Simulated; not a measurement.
**GeP2S4: a trial structure relaxed**

Where does GeP2S4 go from the start given, K2PdBr4 type (P4/mmm, No. 123)?

Computed with an electronic-structure code (DFT PBE, scalar-relativistic, plane waves, PAW, unless a step's input says otherwise).

### Step 1. The system as given

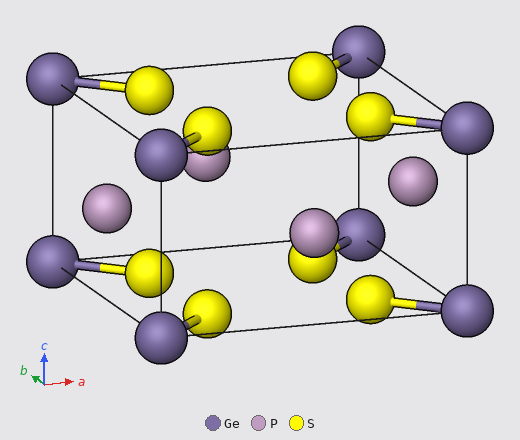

Start, viewed slightly off an axis; germanium purple, phosphorus pink, sulfur yellow. Atoms on the faces are drawn again on the opposite ones.

As a file:

```xyz
7
Lattice="6.4559 0.0000 0.0000 0.0000 6.4559 0.0000 0.0000 0.0000 3.7547" Properties=species:S:1:pos:R:3 pbc="T T T"
Ge    0.0000    0.0000    0.0000
P     3.2279    0.0000    1.8773
P     0.0000    3.2279    1.8773
S     1.5057    1.5057    0.0000
S     4.9502    1.5057    0.0000
S     4.9502    4.9502    0.0000
S     1.5057    4.9502    0.0000
```

### Step 2. Quick check of gap, pressure and forces

Input file input.yaml:

```yaml
crystal:
  lattice:
    - [6.4558624313, 0.0, 0.0]
    - [0.0, 6.4558624313, 0.0]
    - [0.0, 0.0, 3.7546647613]
  atoms:
    - { symbol: Ge, position: [0.0, 0.0, 0.0] }
    - { symbol: P, position: [0.5, 0.0, 0.5] }
    - { symbol: P, position: [0.0, 0.5, 0.5] }
    - { symbol: S, position: [0.23323, 0.23323, 0.0] }
    - { symbol: S, position: [0.76677, 0.23323, 0.0] }
    - { symbol: S, position: [0.76677, 0.76677, 0.0] }
    - { symbol: S, position: [0.23323, 0.76677, 0.0] }
basis:
  ecutwfc: 420
kpoints:
  mp_grid: { grid: [4, 4, 6] }
hamiltonian:
  xc: pbe
scf:
  occupations: { method: gaussian, width: 0.1 }
  lower_state_search: "off"
output:
  forces: true
  stress: true
  eigenvalues: true
```

Command:

```
$ dft run input.yaml --threads 1 --pin off --max-ram 2560MiB --backend cpu --events-out ev --progress --plain --runs-dir out
```

The program printed (excerpt; [...] marks lines left out):

```text
Warning: RAYON_NUM_THREADS=1 ignored (pool sized by the plan → 1); use --threads N
[...]
Pseudopotentials: kind: paw
Pseudopotential: Ge, paw, valence charge 14, recommended cutoff 420 eV (normal), Ge.paw
Pseudopotential: P, paw, valence charge 5, recommended cutoff 420 eV (normal), P.paw
Pseudopotential: S, paw, valence charge 6, recommended cutoff 420 eV (normal), S.paw
Functional definition: PBE
[...]
Crystal: 7 atoms, lattice volume = 156.488 Å³
Basis set: ecut = 420 eV, 3089 PW (Γ), exchange–correlation on 90×90×54 points (8 copies of the dense FFT grid, shifted against one another)
Bands: 31, of which v1, the nominal top of the filled ones, is band 24 counted from 1 (23 counted from 0)
Symmetry: 16 space group operations
[...]
Free energy (F): -9408.785781 eV
[...]
E sigma→0 (E₀):  -9408.767088 eV
Entropy (-TS):   -0.037384 eV (-5.341 meV/atom)
Fermi energy:    5.544833 eV
[...]
--- Forces (eV/Å), atoms counted from 1 ---
  atom   1  Ge     0.00000000    -0.00000000    -0.00000000
  atom   2  P      0.00000000     0.00000000     0.00000000
  atom   3  P     -0.00000000    -0.00000000    -0.00000000
  atom   4  S      1.96780846     1.96780846    -0.00000000
  atom   5  S     -1.96780846     1.96780846     0.00000000
  atom   6  S     -1.96780846    -1.96780846     0.00000000
  atom   7  S      1.96780846    -1.96780846    -0.00000000
[...]
--- Stress (GPa, compression-positive) ---
        7.286864       0.000000       0.000000
        0.000000       7.286864       0.000000
        0.000000       0.000000     -10.281302
  P = ⅓ Tr σ = 1.4308 GPa (14.308 kbar)
--- Band table (eV; the first three rows and the last of 24) ---
[...]
```

Run time: 6.8 s. Hardware: 1 thread of Arm Neoverse V2, shared host; peak memory 0.42 GiB.

From the probe: pressure 1.4 GPa, largest force 2.78 eV/Å, gap on this mesh none (metal). Stress or forces are large, so a loose relaxation on a coarse mesh comes first.

### Step 3. A loose first relaxation

Edit input.yaml of step 2 so:

```diff
@@ -16,3 +16,3 @@
 kpoints:
-  mp_grid: { grid: [4, 4, 6] }
+  mp_grid: { grid: [4, 4, 4] }
 hamiltonian:
@@ -26 +26,6 @@
   eigenvalues: true
+relax:
+  adjacent_minimum: "off"
+  f_tol: 0.04
+  max_steps: 70
+  cell: { stress_tol: 0.4 }
```

Command:

```
$ dft run input.yaml --threads 1 --pin off --max-ram 2560MiB --backend cpu --events-out ev --progress --plain --runs-dir out
```

The program printed:

```text
Warning: RAYON_NUM_THREADS=1 ignored (pool sized by the plan → 1); use --threads N
Engine: dft, aarch64-unknown-linux-gnu
Pseudopotentials: kind: paw
Pseudopotential: Ge, paw, valence charge 14, recommended cutoff 420 eV (normal), Ge.paw
Pseudopotential: P, paw, valence charge 5, recommended cutoff 420 eV (normal), P.paw
Pseudopotential: S, paw, valence charge 6, recommended cutoff 420 eV (normal), S.paw
Functional definition: PBE
  parameter kappa = 0.804
  parameter beta = 0.06672455060314922
  exchange = pbe_x(kappa = kappa, mu = beta*pi^2/3)
  correlation = pbe_c(beta = beta)
Crystal: 7 atoms, lattice volume = 156.488 Å³
Basis set: ecut = 420 eV, 3089 PW (Γ), exchange–correlation on 90×90×54 points (8 copies of the dense FFT grid, shifted against one another)
Bands: 31, of which v1, the nominal top of the filled ones, is band 24 counted from 1 (23 counted from 0)
Symmetry: 16 space group operations
Space group: P4/mmm (ITA 123), of the structure as read, at distance tolerance 5.4e-5 Å
k-points: 18 of 64
Non-local potential: Ge, projectors of the file, l = 0: 2, l = 1: 2, l = 2: 3, l = 3: 1
Non-local potential: P, projectors of the file, l = 0: 2, l = 1: 2, l = 2: 2
Non-local potential: S, projectors of the file, l = 0: 2, l = 1: 2, l = 2: 2
PAW form: soft (Blöchl's): semilocal exchange-correlation on the pseudo side does not see the compensation charge
PAW one-centre angular grid: Ge, 590 points (default); XC on 64 Gauss nodes
PAW one-centre angular grid: P, 110 points (default); XC on 64 Gauss nodes
PAW one-centre angular grid: S, 110 points (default); XC on 64 Gauss nodes
Initial density: superposition of atomic densities (neutral atoms: chi_scale 0, normalization atom), corrected by the library's trained network
Initial wavefunctions: pseudopotential atomic-orbital guess
Functional: x = pbe(κ = 0.804, μ = 0.2195149727645171), c = pbe(β = 0.06672455060314922)
SCF iter   1: F=—  HF=-9408.901489 eV  |F-HF|=—  |Δ(HF+E_count)|=         —  Δρ=3.99e-3  dr2=2.51e-2  ethr=1.77e-3  ⟨swp⟩=8.8  Hψ=2887  notcnv=0
preconditioner: auto → LDOS  [metal: Δε(μ)=0.034 eV  Ē_g=7.626 eV  σ=0.100 eV  W_gap=0.19  n_scr=38 (ndim 8)  ℏωp=18.3 eV  f_vac=0.054  D(μ)=5.70/eV (n_scr^D=46)  β→1.0]
SCF iter   2: F=—  HF=-9408.895574 eV  |F-HF|=—  |Δ(HF+E_count)|=   5.92e-3  Δρ=1.78e-3  dr2=9.62e-3  ethr=5.23e-5  ⟨swp⟩=2.7  Hψ=1282  notcnv=0  defer=5
SCF iter   3: F=—  HF=-9408.893581 eV  |F-HF|=—  |Δ(HF+E_count)|=   1.99e-3  Δρ=5.05e-4  dr2=7.67e-4  ethr=2.00e-5  ⟨swp⟩=2.1  Hψ=804  notcnv=0  defer=5
SCF iter   4: F=—  HF=-9408.893469 eV  |F-HF|=—  |Δ(HF+E_count)|=   1.12e-4  Δρ=1.11e-4  dr2=3.62e-5  ethr=1.60e-6  ⟨swp⟩=2.0  Hψ=864  notcnv=0  defer=5
SCF iter   5: F=—  HF=-9408.893327 eV  |F-HF|=—  |Δ(HF+E_count)|=   1.42e-4  Δρ=3.21e-5  dr2=2.78e-6  ethr=7.53e-8  ⟨swp⟩=2.1  Hψ=832  notcnv=0  defer=5
SCF iter   6: F=—  HF=-9408.893329 eV  |F-HF|=—  |Δ(HF+E_count)|=   2.10e-6  Δρ=1.03e-5  dr2=2.94e-7  ethr=5.80e-9  ⟨swp⟩=2.1  Hψ=962  notcnv=0  defer=5
SCF iter   7: F=-9408.893329 eV  HF=-9408.893329 eV  |F-HF|=6.14e-8  |Δ(HF+E_count)|=   1.07e-8  Δρ=4.62e-6  dr2=4.53e-8  ethr=2.08e-10  ⟨swp⟩=9.9  Hψ=2740  notcnv=0
SCF 1 converged in 7 iterations: F = -9408.893329 eV  dr2 = 4.53e-8
relax step   1: F+E_penalty+E_count = -9408.89332906 eV  Δ(F+E_penalty+E_count) = +0.000e0 eV  max|allowed force component| = 2.018e0 eV/Å  Δτ_max = 0.0000 Å  P = +1.278 GPa  Ω = 156.488 Å³  (7 SCF iters, dr2 threshold 1.00e-7 eV, accepted)
Crystal: 7 atoms, lattice volume = 147.255 Å³
Basis set: ecut = 420 eV, 2863 PW (Γ), exchange–correlation on 90×90×54 points (8 copies of the dense FFT grid, shifted against one another)
Initial density: handed on by an earlier stage of this run
Initial wavefunctions: those handed on with the density
iter 1 solved again at ethr=1.03e-4 eV; its pass at ethr=3.10e-3 eV (dr2=4.93e-2 eV) is discarded
SCF iter   1: F=—  HF=-9410.172768 eV  |F-HF|=—  |Δ(HF+E_count)|=         —  Δρ=5.94e-3  dr2=4.95e-2  ethr=1.03e-4  ⟨swp⟩=1.9  Hψ=3341  notcnv=0
preconditioner: auto → LDOS  [metal: Δε(μ)=0.045 eV  Ē_g=7.694 eV  σ=0.100 eV  W_gap=0.24  n_scr=38 (ndim 8)  ℏωp=18.9 eV  f_vac=0.037  D(μ)=3.16/eV (n_scr^D=14)  β→1.0]
SCF iter   2: F=—  HF=-9410.167286 eV  |F-HF|=—  |Δ(HF+E_count)|=   5.48e-3  Δρ=1.09e-3  dr2=3.12e-3  ethr=1.03e-4  ⟨swp⟩=2.0  Hψ=855  notcnv=0
SCF iter   3: F=—  HF=-9410.167183 eV  |F-HF|=—  |Δ(HF+E_count)|=   1.04e-4  Δρ=5.75e-4  dr2=1.56e-3  ethr=6.49e-6  ⟨swp⟩=2.6  Hψ=1086  notcnv=0
SCF iter   4: F=—  HF=-9410.166865 eV  |F-HF|=—  |Δ(HF+E_count)|=   3.17e-4  Δρ=1.82e-4  dr2=1.39e-4  ethr=3.24e-6  ⟨swp⟩=2.0  Hψ=764  notcnv=0
SCF iter   5: F=—  HF=-9410.167273 eV  |F-HF|=—  |Δ(HF+E_count)|=   4.08e-4  Δρ=5.67e-5  dr2=1.39e-5  ethr=2.89e-7  ⟨swp⟩=2.6  Hψ=809  notcnv=0
SCF iter   6: F=-9410.167271 eV  HF=-9410.167272 eV  |F-HF|=2.48e-7  |Δ(HF+E_count)|=   1.85e-6  Δρ=9.72e-6  dr2=3.96e-7  ethr=1.46e-9  ⟨swp⟩=5.8  Hψ=2839  notcnv=0
SCF 2 converged in 6 iterations: F = -9410.167271 eV  dr2 = 3.96e-7
relax step   2: F+E_penalty+E_count = -9410.16727125 eV  Δ(F+E_penalty+E_count) = -1.274e0 eV  max|allowed force component| = 5.317e-1 eV/Å  Δτ_max = 0.1174 Å  P = -3.039 GPa  Ω = 147.255 Å³  energy of the carried Pulay correction = +8.716e-4 eV  (6 SCF iters, dr2 threshold 7.00e-7 eV, accepted)
Crystal: 7 atoms, lattice volume = 138.254 Å³
Basis set: ecut = 420 eV, 2687 PW (Γ), exchange–correlation on 90×90×54 points (8 copies of the dense FFT grid, shifted against one another)
iter 1 solved again at ethr=1.97e-4 eV; its pass at ethr=3.10e-3 eV (dr2=9.43e-2 eV) is discarded
SCF iter   1: F=—  HF=-9410.631825 eV  |F-HF|=—  |Δ(HF+E_count)|=         —  Δρ=4.62e-3  dr2=9.44e-2  ethr=1.97e-4  ⟨swp⟩=1.9  Hψ=3252  notcnv=0
preconditioner: auto → LDOS  [metal: Δε(μ)=0.017 eV  Ē_g=7.947 eV  σ=0.100 eV  W_gap=0.09  n_scr=30 (ndim 8)  ℏωp=19.5 eV  f_vac=0.029  D(μ)=3.58/eV (n_scr^D=22)  β→1.0]
SCF iter   2: F=—  HF=-9410.617639 eV  |F-HF|=—  |Δ(HF+E_count)|=   1.42e-2  Δρ=2.08e-3  dr2=1.44e-2  ethr=1.97e-4  ⟨swp⟩=2.1  Hψ=888  notcnv=0
SCF iter   3: F=—  HF=-9410.615761 eV  |F-HF|=—  |Δ(HF+E_count)|=   1.88e-3  Δρ=1.18e-3  dr2=7.71e-3  ethr=2.99e-5  ⟨swp⟩=2.1  Hψ=1005  notcnv=0
SCF iter   4: F=—  HF=-9410.614430 eV  |F-HF|=—  |Δ(HF+E_count)|=   1.33e-3  Δρ=5.00e-4  dr2=1.43e-3  ethr=1.61e-5  ⟨swp⟩=2.4  Hψ=737  notcnv=0
SCF iter   5: F=—  HF=-9410.614175 eV  |F-HF|=—  |Δ(HF+E_count)|=   2.55e-4  Δρ=1.23e-4  dr2=7.42e-5  ethr=2.97e-6  ⟨swp⟩=2.1  Hψ=753  notcnv=0
SCF iter   6: F=—  HF=-9410.614077 eV  |F-HF|=—  |Δ(HF+E_count)|=   9.81e-5  Δρ=1.93e-5  dr2=8.57e-7  ethr=1.54e-7  ⟨swp⟩=2.0  Hψ=996  notcnv=0
SCF iter   7: F=-9410.614077 eV  HF=-9410.614077 eV  |F-HF|=3.54e-8  |Δ(HF+E_count)|=   1.23e-8  Δρ=5.32e-6  dr2=3.31e-8  ethr=1.46e-9  ⟨swp⟩=7.3  Hψ=2522  notcnv=0
SCF 3 converged in 7 iterations: F = -9410.614077 eV  dr2 = 3.31e-8
relax step   3: F+E_penalty+E_count = -9410.61407735 eV  Δ(F+E_penalty+E_count) = -4.468e-1 eV  max|allowed force component| = 2.302e-1 eV/Å  Δτ_max = 0.0412 Å  P = -2.519 GPa  Ω = 138.254 Å³  energy of the carried Pulay correction = +1.774e-3 eV  (7 SCF iters, dr2 threshold 7.00e-7 eV, accepted)
[... 11 lines left out ...]
relax step   4: F+E_penalty+E_count = -9410.80770850 eV  Δ(F+E_penalty+E_count) = -1.936e-1 eV  max|allowed force component| = 7.017e-2 eV/Å  Δτ_max = 0.0688 Å  P = +0.787 GPa  Ω = 125.417 Å³  energy of the carried Pulay correction = +3.161e-3 eV  (6 SCF iters, dr2 threshold 7.00e-7 eV, accepted)
[... 9 lines left out ...]
relax step   5: F+E_penalty+E_count = -9410.81284800 eV  Δ(F+E_penalty+E_count) = -5.139e-3 eV  max|allowed force component| = 7.300e-2 eV/Å  Δτ_max = 0.0085 Å  P = +0.244 GPa  Ω = 126.215 Å³  energy of the carried Pulay correction = +3.071e-3 eV  (5 SCF iters, dr2 threshold 7.00e-7 eV, accepted)
[... 10 lines left out ...]
relax step   6: F+E_penalty+E_count = -9410.81597392 eV  Δ(F+E_penalty+E_count) = -3.126e-3 eV  max|allowed force component| = 1.184e-2 eV/Å  Δτ_max = 0.0141 Å  P = -0.041 GPa  Ω = 125.904 Å³  energy of the carried Pulay correction = +3.106e-3 eV  (6 SCF iters, dr2 threshold 3.33e-7 eV, accepted)
[... 11 lines left out ...]
relax step   7: F+E_penalty+E_count = -9410.81670980 eV  Δ(F+E_penalty+E_count) = -7.359e-4 eV  max|allowed force component| = 4.065e-3 eV/Å  Δτ_max = 0.0058 Å  P = -0.001 GPa  Ω = 125.431 Å³  energy of the carried Pulay correction = +3.160e-3 eV  (7 SCF iters, accepted)
Basis set: ecut = 420 eV, 2463 PW (Γ), exchange–correlation on 90×90×48 points (8 copies of the dense FFT grid, shifted against one another)
Initial wavefunctions: pseudopotential atomic-orbital guess (no wavefunctions were taken with the density)
iter 1 solved again at ethr=8.62e-8 eV; its pass at ethr=3.10e-3 eV (dr2=4.14e-5 eV) is discarded
SCF iter   1: F=—  HF=-9410.815022 eV  |F-HF|=—  |Δ(HF+E_count)|=         —  Δρ=8.51e-5  dr2=1.31e-6  ethr=8.62e-8  ⟨swp⟩=4.4  Hψ=4492  notcnv=0
preconditioner: auto → LDOS  [metal: Δε(μ)=0.020 eV  Ē_g=8.352 eV  σ=0.100 eV  W_gap=0.11  n_scr=30 (ndim 8)  ℏωp=20.4 eV  f_vac=0.016  D(μ)=5.80/eV (n_scr^D=50)  β→1.0]
SCF iter   2: F=—  HF=-9410.814940 eV  |F-HF|=—  |Δ(HF+E_count)|=   8.24e-5  Δρ=5.12e-5  dr2=2.08e-6  ethr=2.72e-9  ⟨swp⟩=2.2  Hψ=999  notcnv=0
SCF iter   3: F=—  HF=-9410.814937 eV  |F-HF|=—  |Δ(HF+E_count)|=   2.89e-6  Δρ=1.24e-5  dr2=1.47e-7  ethr=2.72e-9  ⟨swp⟩=2.0  Hψ=999  notcnv=0
SCF iter   4: F=—  HF=-9410.814936 eV  |F-HF|=—  |Δ(HF+E_count)|=   2.08e-7  Δρ=2.25e-6  dr2=4.51e-9  ethr=3.07e-10  ⟨swp⟩=2.1  Hψ=996  notcnv=0
SCF iter   5: F=-9410.814936 eV  HF=-9410.814936 eV  |F-HF|=2.15e-10  |Δ(HF+E_count)|=   6.92e-9  Δρ=3.06e-7  dr2=1.63e-10  ethr=9.33e-12  ⟨swp⟩=5.6  Hψ=2325  notcnv=0
SCF 8 converged in 5 iterations: F = -9410.814936 eV  dr2 = 1.63e-10
relax step   8: F+E_penalty+E_count = -9410.81493645 eV  Δ(F+E_penalty+E_count) = +1.773e-3 eV  max|allowed force component| = 4.229e-3 eV/Å  Δτ_max = 0.0000 Å  P = -0.009 GPa  Ω = 125.431 Å³  stress off target by 1.07e-1 GPa  SCF on the basis re-selected at this cell (its energy is not comparable with the rows above)  (5 SCF iters)
basis re-selected at this cell: Δ(F+E_penalty+E_count) = +1.773e-3 eV, ΔP = -0.008 GPa vs the last step (what re-selecting the basis moved, of the pressure what is left beyond the Pulay correction that the steps carried, after the strain that the cell walked since its last selection, with what the two solves' SCF thresholds leave and, on support functions, any second-order correction that the steps lacked; it is no measure of the basis error at this ecutwfc). The dense FFT grid was sized anew with the basis: this SCF ran on 45×45×24 points, the steps before it on 45×45×27, so part of this shift can come from that change (see relax.cell in the input reference). This SCF's stress stands 1.07e-1 GPa from its target on what of the cell is left free (relax.cell.stress_tol is 4.00e-1 GPa) and its largest allowed force component is 4.23e-3 eV/Å (relax.f_tol is 4.00e-2 eV/Å): within both
SCF converged after 5 iterations
Free energy (F): -9410.814936 eV
Harris-Foulkes:  -9410.814936 eV  (|F-HF|=2.15e-10)
Internal energy: -9410.785956 eV  (E = F + TS)
E sigma→0 (E₀):  -9410.800446 eV
Entropy (-TS):   -0.028981 eV (-4.140 meV/atom)
Fermi energy:    8.066449 eV
--- Per-component energies (eV) ---
  E_band       = -94.227619
  E_kinetic    = 667.131646
  E_local      = -3427.674813  (includes V_loc(G=0)·N_el)
  E_nonlocal   = 602.734654
  E_hartree    = 1470.771666
  E_xc         = -581.171303
  E_vxc        = -528.853378  (∫ρ·V_xc dr)
  E_paw        = -5560.089680  (= ΣΔE_a)
  E_vpaw       = -349.108675  (= ΣTr[D̂ρ^β])
  E_aug_tail   = 0.000301  (compensation charges beyond the density's cutoff)
  E_ewald      = -2582.488426
  E_smearing   = -0.028981  (= −TS)
  E_closure    = 0.000000  (closes the sum)
  Σ components = -9410.814936   (vs F -9410.814936, Δ=0.00e0)
--- Forces (eV/Å), atoms counted from 1 ---
  atom   1  Ge    -0.00000000    -0.00000000     0.00000000
  atom   2  P     -0.00000000    -0.00000000     0.00000000
  atom   3  P     -0.00000000     0.00000000     0.00000000
  atom   4  S      0.00422910     0.00422910    -0.00000000
  atom   5  S     -0.00422910     0.00422910    -0.00000000
  atom   6  S     -0.00422910    -0.00422910     0.00000000
  atom   7  S      0.00422910    -0.00422910     0.00000000
  max |Σ_I F_I| component: 3.47e-18 eV/Å
--- Stress (GPa, compression-positive) ---
        0.039853       0.000000      -0.000000
        0.000000       0.039853      -0.000000
       -0.000000      -0.000000      -0.106937
  P = ⅓ Tr σ = -0.0091 GPa (-0.091 kbar)
--- Band table (eV; the first three rows and the last of 18) ---
  k-point 0: bands = ["-16.8215", "-16.7657", "-16.7386", "-16.7386", "-16.6976", "-7.6318", "-5.4867", "-5.4867", "-4.0139", "-3.6214", "-1.7462", "0.5078", "1.5501", "1.5501", "5.6001", "5.6001", "5.8675", "7.3019", "7.4049", "7.5965", "7.6232", "7.7018", "7.7018", "8.2066", "8.2066", "8.5111", "9.0688", "11.6441", "12.3050", "12.3398", "12.3398"]
  k-point 1: bands = ["-16.7972", "-16.7642", "-16.7472", "-16.7472", "-16.6966", "-6.9917", "-5.0095", "-5.0095", "-3.6074", "-2.8348", "-1.4135", "-0.0126", "2.2142", "2.2142", "3.9153", "4.3103", "4.3171", "4.3171", "5.9901", "5.9901", "6.2571", "7.8074", "7.8656", "8.0273", "8.3042", "9.4872", "9.4872", "10.2001", "10.3147", "10.3147", "10.8981"]
  k-point 2: bands = ["-16.7730", "-16.7627", "-16.7559", "-16.7559", "-16.6956", "-5.9959", "-4.3920", "-4.3920", "-3.1070", "-2.3109", "-1.2476", "0.1880", "0.9214", "2.3896", "2.3896", "3.2863", "3.2863", "4.5583", "4.6796", "5.7901", "6.5303", "6.5303", "7.0134", "7.0134", "7.4245", "8.1264", "8.3023", "9.2659", "11.5525", "11.5525", "11.7552"]
  k-point 17: bands = ["-16.7729", "-16.7628", "-16.7559", "-16.7559", "-16.6955", "-5.1965", "-4.6904", "-4.6904", "-4.2802", "-1.7785", "-1.7785", "1.6261", "1.7390", "2.2666", "3.2189", "3.2189", "4.3840", "4.3840", "4.9648", "5.2337", "5.3410", "5.3410", "5.4348", "6.7476", "6.7958", "7.5758", "10.1797", "10.1797", "10.9211", "11.3027", "11.5097"]
--- Relaxed structure (7 steps of the walk, 7 accepted, 1 SCFs on fresh bases) ---
  F+E_penalty+E_count = -9410.81493645 eV   max|allowed force component| = 4.229e-3 eV/Å   (the final SCF, on the basis selected at the relaxed cell)
  cell:  # Å, volume = 125.4310 Å³
    - [6.294144940901551, 1.0382789111010002e-33, -2.2207613836867123e-33]
    - [5.7682161727833335e-34, 6.294144940901551, 3.540242676045771e-33]
    - [-3.237320005662599e-33, 2.0589695898341515e-33, 3.1661488979905883]
  atoms:
    - { symbol: Ge, position: [-4.6063739813989e-19, -6.717628722873396e-19, 1.7174441083484339e-34] }
    - { symbol: P, position: [0.5, -6.717628722873383e-19, 0.5000000000000001] }
    - { symbol: P, position: [-4.606373981398902e-19, 0.5, 0.5000000000000001] }
    - { symbol: S, position: [0.2593855428375481, 0.2593855428375481, -4.966271007012437e-35] }
    - { symbol: S, position: [0.7406144571624517, 0.2593855428375481, -6.058856345231714e-34] }
    - { symbol: S, position: [0.7406144571624517, 0.7406144571624519, -2.279906505339581e-34] }
    - { symbol: S, position: [0.2593855428375481, 0.7406144571624517, -4.311643805440612e-34] }
```

It took 42 s on 1 thread of Arm Neoverse V2, shared host; peak memory 0.43 GiB.

Step by step:

| step | energy from step 1 (eV/cell) | largest force component (eV/Å) | pressure (GPa) | volume (Å³) |
| --- | --- | --- | --- | --- |
| 1 | 0.0000 | 2.0179 | 1.28 | 156.49 |
| 2 | -1.2739 | 0.5317 | -3.04 | 147.25 |
| 3 | -1.7207 | 0.2302 | -2.52 | 138.25 |
| 4 | -1.9144 | 0.0702 | 0.79 | 125.42 |
| 5 | -1.9195 | 0.0730 | 0.24 | 126.21 |
| 6 | -1.9226 | 0.0118 | -0.04 | 125.90 |
| 7 | -1.9234 | 0.0041 | 0.00 | 125.43 |
| 8 | -1.9216 | 0.0042 | -0.01 | 125.43 |

Step 1 is the start. Step 8 repeats the geometry before it on a plane-wave basis chosen anew for that cell, so its energy need not be comparable with the rows above.

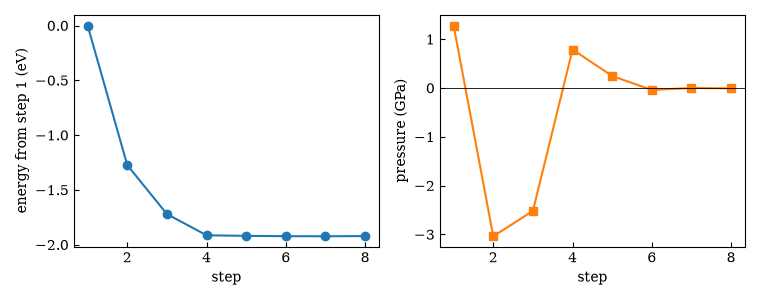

Energy and pressure along the relaxation.

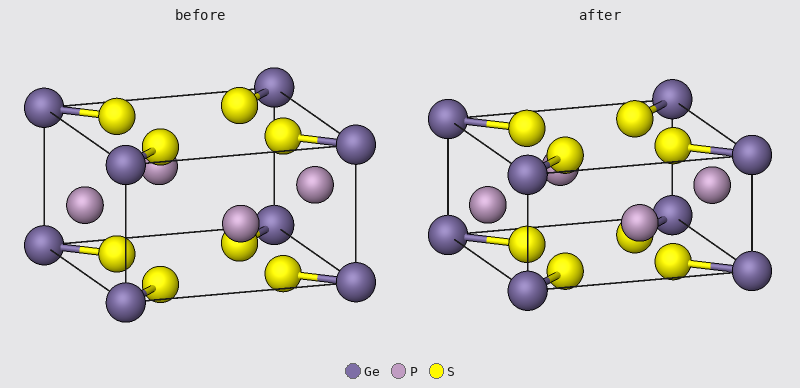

The structure before (left) and after (right) the relaxation, drawn at the same scale.

|  | before | after | change |
| --- | --- | --- | --- |
| a (Å) | 6.456 | 6.294 | -2.5 % |
| b (Å) | 6.456 | 6.294 | -2.5 % |
| c (Å) | 3.755 | 3.166 | -15.7 % |
| volume (Å³/atom) | 22.36 | 17.92 | -19.8 % |
| shortest distance (Å) | 2.129 | 2.309 | +8.4 % |
| space group (0.01 Å) | P4/mmm | P4/mmm | same |

The run keeps the 16 symmetry operations of the start, so it could not have lowered the symmetry.

[end of part 1 of 3]
